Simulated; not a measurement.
**Geometry relaxation of AlNH2Cl**

The run: geometry relaxation of AlNH2Cl, multiplicity 2. Method and program: r2SCAN/def2-SVP, UKS.

Figures and captions count atoms from 1; the log counts them from 0 in places.

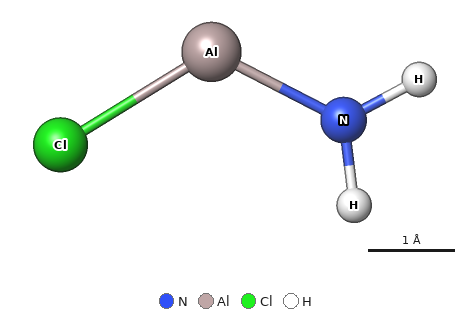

The structure as given in the input (ball-and-stick view, seen on its broad side). Sticks mark near contacts.

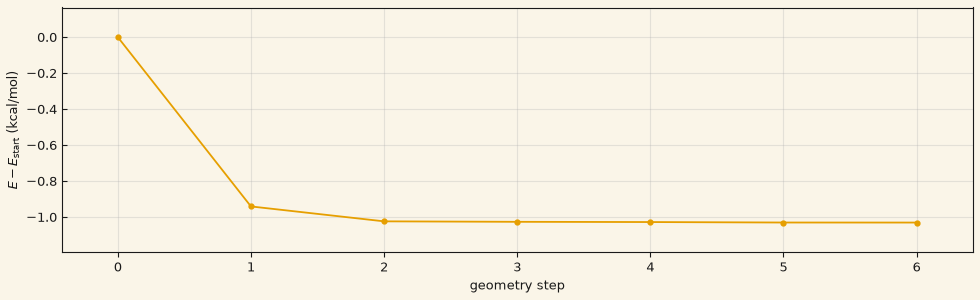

Progress of the relaxation, step by step (the first geometry is step 0 here and step 1 in the log).

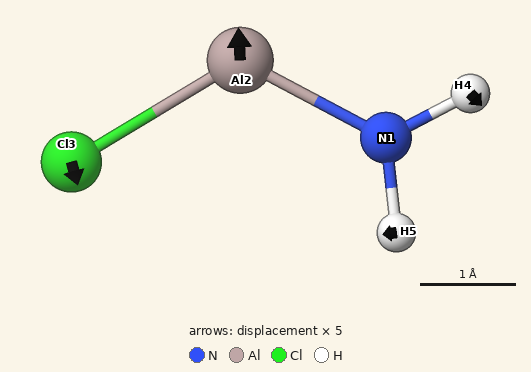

The starting structure with the displacements as black arrows, magnified 5 times (ball-and-stick view, seen at a tilt). The two geometries are laid on each other by the best rigid fit. The energy falls by 1.03 kcal/mol in 6 geometry steps. The largest force component goes from 0.78 to 0.0005 eV/Å. Al2 moves most after the best rigid fit: 0.070 Å. By element the largest moves are Al 0.070 Å, Cl 0.052 Å, H 0.036 Å, N 0.011 Å. Distances before and after: Al2–Cl3 2.079 → 2.128 Å, N1–Al2 1.746 → 1.774 Å, N1–H4 1.006 → 1.015 Å. Among the angles that change: N1–Al2–Cl3 121.2° → 116.5°. (Atoms are counted from 1 in the order of the input.)

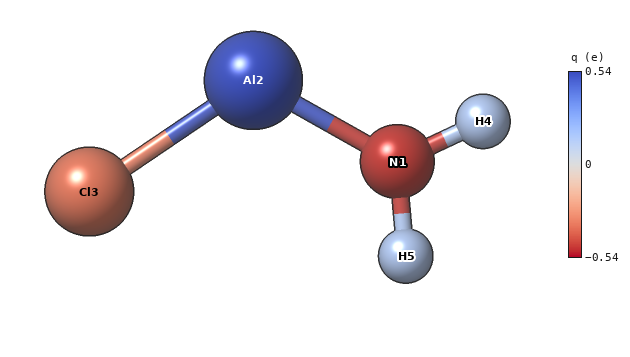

Mulliken charges, as the colour of each atom (ball-and-stick view, seen at a tilt; atoms are numbered from 1 in the order of the input). By element: N −0.47, Al +0.51, Cl −0.33 and H +0.14 to +0.15 e.

The input and output of the run follow.

The input
```yaml
crystal:
  periodic: [false, false, false]
  atoms:
    - symbol: N
      position_ang: [-0.112300, 0.982600, -0.025800]
    - symbol: Al
      position_ang: [0.152500, -0.739100, 0.092300]
    - symbol: Cl
      position_ang: [-0.641100, -2.049400, -1.313600]
    - symbol: H
      position_ang: [0.246300, 1.661500, 0.624800]
    - symbol: H
      position_ang: [-0.645100, 1.426000, -0.754900]
basis:
  gaussian: {orbitals: def2-SVP}
magnetization: {spin_polarized: true, initial_magnetization: 1}
hamiltonian: {xc: r2scan}
relax: {}
```

Launch command:
```bash
dft run run.yaml --threads 1 --pin off --max-ram 3480MiB --events-out events.jsonl --progress --plain --runs-dir runs
```

Log
```
The last accepted step is kept in runs//last_step.txt (removed where the run ends without a failure and the disk answers)
Functional definition: r2SCAN
  name "r2SCAN"
  parameter k0 = 0.174
  parameter k1 = 0.065
  parameter a1 = 4.9479
  exchange = r2scan_x(k0 = k0, k1 = k1, a1 = a1)
  correlation = r2scan_c
676 factors; their error is unknown
mean field evaluation 1: about -20626.5695 eV, gradient 4.3e1 eV
mean field evaluation 2: about -20584.2201 eV, gradient 8.2e1 eV
mean field evaluation 4: about -20634.2889 eV, gradient 5.8e0 eV
mean field evaluation 8: about -20634.4255 eV, gradient 1.2e-1 eV
mean field evaluation 16: about -20634.4256 eV, gradient 5.3e-5 eV
mean field -20634.42557001 eV, -758.3011531818 hartree, gradient 5.3e-5 eV, S^2 0.753416; 0 other end points of the search recorded, 0 dependent functions left out
the calculation of the forces begins
reference -20634.42558237 eV, -758.3011536360 hartree; 20, 19 occupied and 40, 41 virtual orbitals, 676 factors
relax step   1: F+E_penalty+E_count = -20634.42557001 eV  Δ(F+E_penalty+E_count) = +0.000e0 eV  max|allowed force component| = 7.779e-1 eV/Å  Δτ_max = 0.0000 Å  (31 SCF iters, accepted)
these checks for a lower state are left out or cut short: starts, cluster_reference, orbital_swaps, neighbouring_geometries, increment
676 factors; their error is unknown
mean field -20634.46637089 eV, -758.3026525867 hartree, gradient 1.4e-5 eV, S^2 0.753597; 0 other end points of the search recorded, 0 dependent functions left out
the calculation of the forces begins
reference -20634.46638307 eV, -758.3026530342 hartree; 20, 19 occupied and 40, 41 virtual orbitals, 676 factors
relax step   2: F+E_penalty+E_count = -20634.46637089 eV  Δ(F+E_penalty+E_count) = -4.080e-2 eV  max|allowed force component| = 3.084e-1 eV/Å  Δτ_max = 0.0499 Å  (33 SCF iters, accepted)
these checks for a lower state are left out or cut short: starts, cluster_reference, orbital_swaps, neighbouring_geometries, increment
676 factors; their error is unknown
mean field -20634.46996271 eV, -758.3027845834 hartree, gradient 2.0e-5 eV, S^2 0.753687; 0 other end points of the search recorded, 0 dependent functions left out
the calculation of the forces begins
reference -20634.46997482 eV, -758.3027850287 hartree; 20, 19 occupied and 40, 41 virtual orbitals, 676 factors
relax step   3: F+E_penalty+E_count = -20634.46996271 eV  Δ(F+E_penalty+E_count) = -3.592e-3 eV  max|allowed force component| = 5.116e-2 eV/Å  Δτ_max = 0.0196 Å  (34 SCF iters, accepted)
these checks for a lower state are left out or cut short: starts, cluster_reference, orbital_swaps, neighbouring_geometries, increment
676 factors; their error is unknown
mean field evaluation 32: about -20634.5087 eV, gradient 3.8e-1 eV
mean field -20634.47007651 eV, -758.3027887658 hartree, gradient 1.8e-5 eV, S^2 0.753700; 0 other end points of the search recorded, 0 dependent functions left out
the calculation of the forces begins
reference -20634.47008864 eV, -758.3027892113 hartree; 20, 19 occupied and 40, 41 virtual orbitals, 676 factors
relax step   4: F+E_penalty+E_count = -20634.47007651 eV  Δ(F+E_penalty+E_count) = -1.138e-4 eV  max|allowed force component| = 2.633e-2 eV/Å  Δτ_max = 0.0079 Å  (35 SCF iters, accepted)
these checks for a lower state are left out or cut short: starts, cluster_reference, orbital_swaps, neighbouring_geometries, increment
676 factors; their error is unknown
mean field -20634.47013303 eV, -758.3027908427 hartree, gradient 1.8e-5 eV, S^2 0.753705; 0 other end points of the search recorded, 0 dependent functions left out
the calculation of the forces begins
reference -20634.47014516 eV, -758.3027912883 hartree; 20, 19 occupied and 40, 41 virtual orbitals, 676 factors
relax step   5: F+E_penalty+E_count = -20634.47013303 eV  Δ(F+E_penalty+E_count) = -5.652e-5 eV  max|allowed force component| = 2.740e-2 eV/Å  Δτ_max = 0.0093 Å  (34 SCF iters, accepted)
these checks for a lower state are left out or cut short: starts, cluster_reference, orbital_swaps, neighbouring_geometries, increment
676 factors; their error is unknown
mean field -20634.47024658 eV, -758.3027950157 hartree, gradient 1.8e-5 eV, S^2 0.753688; 0 other end points of the search recorded, 0 dependent functions left out
the calculation of the forces begins
reference -20634.47025870 eV, -758.3027954608 hartree; 20, 19 occupied and 40, 41 virtual orbitals, 676 factors
relax step   6: F+E_penalty+E_count = -20634.47024658 eV  Δ(F+E_penalty+E_count) = -1.136e-4 eV  max|allowed force component| = 1.935e-2 eV/Å  Δτ_max = 0.0096 Å  (34 SCF iters, accepted)
these checks for a lower state are left out or cut short: starts, cluster_reference, orbital_swaps, neighbouring_geometries, increment
676 factors; their error is unknown
mean field -20634.47025566 eV, -758.3027953494 hartree, gradient 1.7e-5 eV, S^2 0.753688; 0 other end points of the search recorded, 0 dependent functions left out
the calculation of the forces begins
reference -20634.47026778 eV, -758.3027957945 hartree; 20, 19 occupied and 40, 41 virtual orbitals, 676 factors
relax step   7: F+E_penalty+E_count = -20634.47025566 eV  Δ(F+E_penalty+E_count) = -9.081e-6 eV  max|allowed force component| = 4.986e-4 eV/Å  Δτ_max = 0.0009 Å  (26 SCF iters, accepted)
676 factors; their error is unknown
mean field evaluation 64: about -20634.3141 eV, gradient 6.1e0 eV
mean field -20634.47025566 eV, -758.3027953494 hartree, gradient 1.7e-5 eV, S^2 0.753688; 1 other end points of the search recorded, 0 dependent functions left out
the calculation of the forces begins
reference -20634.47026778 eV, -758.3027957945 hartree; 20, 19 occupied and 40, 41 virtual orbitals, 676 factors
Total energy: -20634.47026778 eV, -758.3027957945 hartree
Atom 0 at    -0.107303     0.975356    -0.019226 Å, force     0.000204     0.000472     0.000499 eV/Å
Atom 1 at     0.190081    -0.766163     0.144807 Å, force     0.000021    -0.000457    -0.000057 eV/Å
Atom 2 at    -0.666129    -2.019984    -1.346778 Å, force     0.000088     0.000216     0.000157 eV/Å
Atom 3 at     0.234784     1.693402     0.612130 Å, force    -0.000093    -0.000371    -0.000259 eV/Å
Atom 4 at    -0.651133     1.398988    -0.768133 Å, force    -0.000219     0.000139    -0.000340 eV/Å
Dipole moment:     0.114258     0.453825     0.245692 e Å
```

Trajectory as extended XYZ (Å, eV, eV/Å), 7 frames, from step=1 to step=7
```
5
Properties=species:S:1:pos:R:3:forces:R:3 step=1 energy=-20634.42557
N    -0.1123    0.9826   -0.0258   -0.0507   0.0770  -0.0635
Al    0.1525   -0.7391    0.0923    0.5526  -0.3261   0.7779
Cl   -0.6411   -2.0494   -1.3136   -0.3479  -0.4149  -0.5908
H     0.2463    1.6615    0.6248    0.1200   0.3189   0.2320
H    -0.6451    1.4260   -0.7549   -0.2739   0.3450  -0.3557
5
Properties=species:S:1:pos:R:3:forces:R:3 step=2 energy=-20634.46637
N    -0.1113    0.9775   -0.0240   -0.0252   0.1490  -0.0151
Al    0.1801   -0.7520    0.1318    0.1179  -0.3084   0.1275
Cl   -0.6587   -2.0330   -1.3376   -0.0463  -0.0334  -0.0751
H     0.2411    1.6774    0.6188    0.0063   0.1038   0.0269
H    -0.6509    1.4118   -0.7661   -0.0527   0.0890  -0.0642
5
Properties=species:S:1:pos:R:3:forces:R:3 step=3 energy=-20634.46996
N    -0.1088    0.9759   -0.0246    0.0156   0.0275   0.0345
Al    0.1896   -0.7631    0.1448   -0.0074  -0.0512  -0.0208
Cl   -0.6641   -2.0228   -1.3439    0.0042  -0.0007   0.0060
H     0.2367    1.6849    0.6153   -0.0153   0.0211  -0.0224
H    -0.6530    1.4067   -0.7689    0.0029   0.0032   0.0026
5
Properties=species:S:1:pos:R:3:forces:R:3 step=4 energy=-20634.47008
N    -0.1147    0.9764   -0.0193    0.0263  -0.0114   0.0154
Al    0.1890   -0.7646    0.1426   -0.0109   0.0011  -0.0115
Cl   -0.6633   -2.0267   -1.3448    0.0019   0.0056   0.0044
H     0.2399    1.6878    0.6132   -0.0153   0.0076  -0.0123
H    -0.6507    1.4087   -0.7688   -0.0021  -0.0029   0.0039
5
Properties=species:S:1:pos:R:3:forces:R:3 step=5 energy=-20634.47013
N    -0.1065    0.9775   -0.0236    0.0071  -0.0245   0.0193
Al    0.1880   -0.7657    0.1423   -0.0058   0.0274  -0.0069
Cl   -0.6643   -2.0278   -1.3446    0.0001   0.0062   0.0008
H     0.2354    1.6893    0.6156   -0.0049  -0.0021  -0.0130
H    -0.6524    1.4083   -0.7669    0.0035  -0.0070  -0.0002
5
Properties=species:S:1:pos:R:3:forces:R:3 step=6 energy=-20634.47025
N    -0.1066    0.9760   -0.0194   -0.0065  -0.0193  -0.0101
Al    0.1894   -0.7660    0.1445    0.0022   0.0036   0.0028
Cl   -0.6659   -2.0206   -1.3468   -0.0008   0.0017  -0.0006
H     0.2350    1.6934    0.6126    0.0017   0.0098   0.0035
H    -0.6515    1.3988   -0.7681    0.0034   0.0043   0.0045
5
Properties=species:S:1:pos:R:3:forces:R:3 step=7 energy=-20634.47026
N    -0.1073    0.9754   -0.0192    0.0002   0.0005   0.0005
Al    0.1901   -0.7662    0.1448    0.0000  -0.0005  -0.0001
Cl   -0.6661   -2.0200   -1.3468    0.0001   0.0002   0.0002
H     0.2348    1.6934    0.6121   -0.0001  -0.0004  -0.0003
H    -0.6511    1.3990   -0.7681   -0.0002   0.0001  -0.0003
```

Summary

```csv
quantity,value
outcome,converged
total energy,−758.302796 hartree
basis functions,60
largest force,0.001 eV/Å
⟨S²⟩,0.754
SCF solution under orbital rotations,stable
dipole moment,2.54 D
hardware,"1 thread of Arm Neoverse V1, 112 GiB of memory available, shared host"
wall time,50 s
peak memory,0.17 GiB
```
